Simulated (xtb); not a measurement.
**Calculation of the molecule and its ions, with input and output: C$_{2}$H$_{4}$FGa**

The run: calculation of the molecule and its ions of C$_{2}$H$_{4}$FGa. Method and program: GFN2-xTB, GBSA solvent h2o (xtb 6.7.1).

The geometry was optimised with GFN2-xTB.

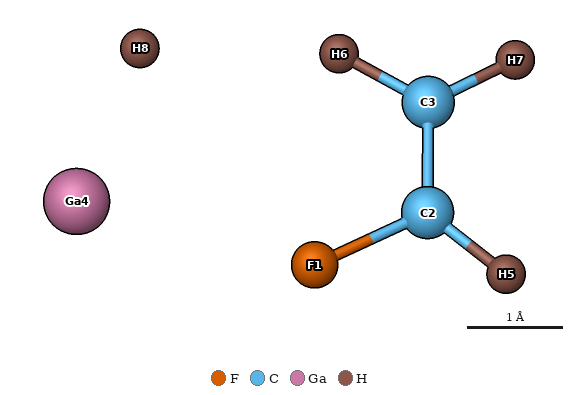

*The input geometry (ball-and-stick view, seen at a tilt; atoms are numbered from 1 in the order of the input). Sticks mark near contacts.*

Input file (mol.json):
```
{
 "schema_name": "qcschema_molecule",
 "schema_version": 2,
 "symbols": [
  "F",
  "C",
  "C",
  "Ga",
  "H",
  "H",
  "H",
  "H"
 ],
 "geometry": [
  -0.95232748,
  0.58037269,
  -2.35614833,
  0.60216123,
  1.87595002,
  -0.72302811,
  1.22990935,
  0.87048344,
  1.44881523,
  -3.13783354,
  -3.80212896,
  -2.55353022,
  1.13546084,
  3.67615982,
  -1.51896186,
  0.50725918,
  -0.97902931,
  1.93194261,
  2.4425655,
  1.84698052,
  2.74785076,
  -1.65315131,
  -4.17688055,
  0.91761321
 ],
 "molecular_charge": 0,
 "molecular_multiplicity": 1
}
```

Launched with:
```bash
xtb mol.json --vipea --gfn 2 --dipole --gbsa h2o reference > out.txt
```

Output:
```
* xtb version 6.7.1
########################################################################
[ERROR] Program stopped due to fatal error
-2- reading geometry input 'mol.json' failed
-1- JSON support not enabled
########################################################################
```

Standard error:
```
ERROR STOP
Error termination. Backtrace:
abnormal termination of xtb
```

What the run reported:

| quantity | value |
| --- | --- |
| outcome | refused by the program |
| hardware | 1 thread of Arm Neoverse V1, 24 GiB of memory available, shared host |

The program refused the input.

The xtb run behind this (8 atoms in its input) lasted 0.02 s of wall time on one thread of Arm Neoverse V1. The machine was shared with other jobs.
